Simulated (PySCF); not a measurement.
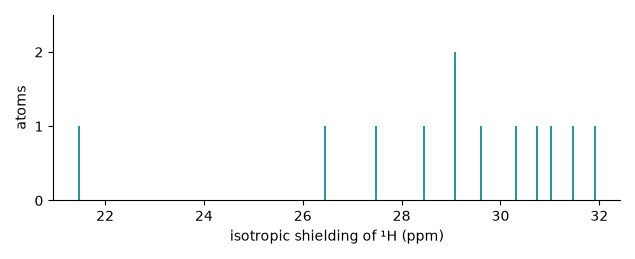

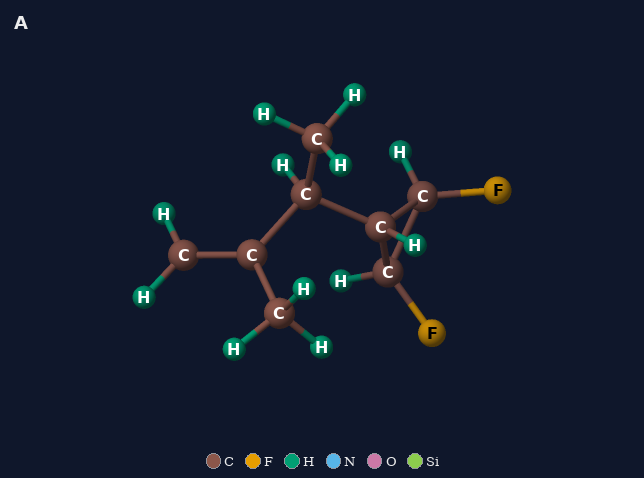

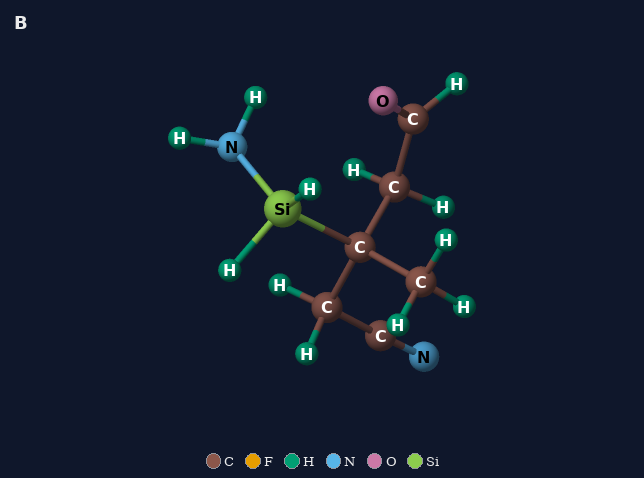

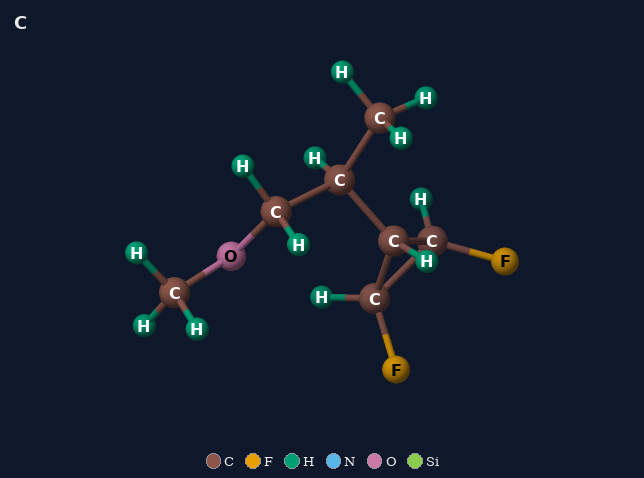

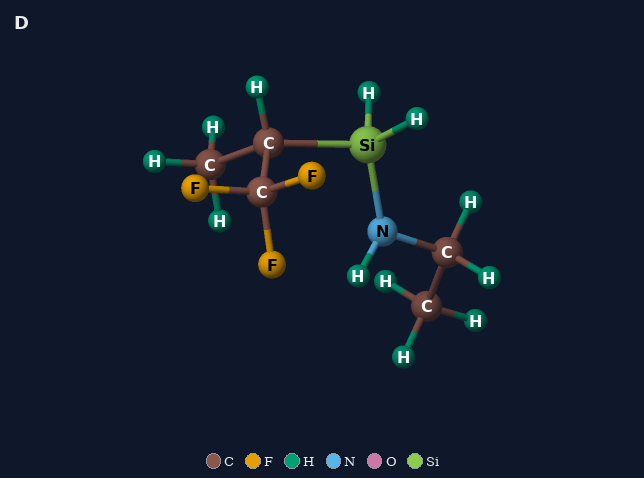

The sticks are computed shieldings of one of the molecules, for one fixed geometry (GFN2-xTB) with near-equal lines merged to their mean. Low shielding means a high chemical shift. Method: GIAO PBE0/pcSseg-1 NMR shielding, non-relativistic, gas phase (PySCF 2.14.0).

Question: Which molecule gives this pattern?

Answer: B, `C[C@](CC#N)(CC=O)[SiH2]N`. Its 12 H atoms give lines at 21.47, 26.45, 27.48, 28.45, 29.08 (2 atoms), 29.61, 30.31, 30.73, 31.02, 31.47, 31.90 ppm.

The geometry is semi-empirical. Around Si such bond lengths and angles can be off by a tenth of an ångström or more and by several degrees, and values that hang on the shape move with them.

Cost: 4 timed runs behind this (PBE0/pcSseg-1 NMR shielding; inputs of 22 atoms) took 94 s to 2.1 min of wall time each, on one thread of Arm Neoverse N1. The hosts were shared, so the times are rough.
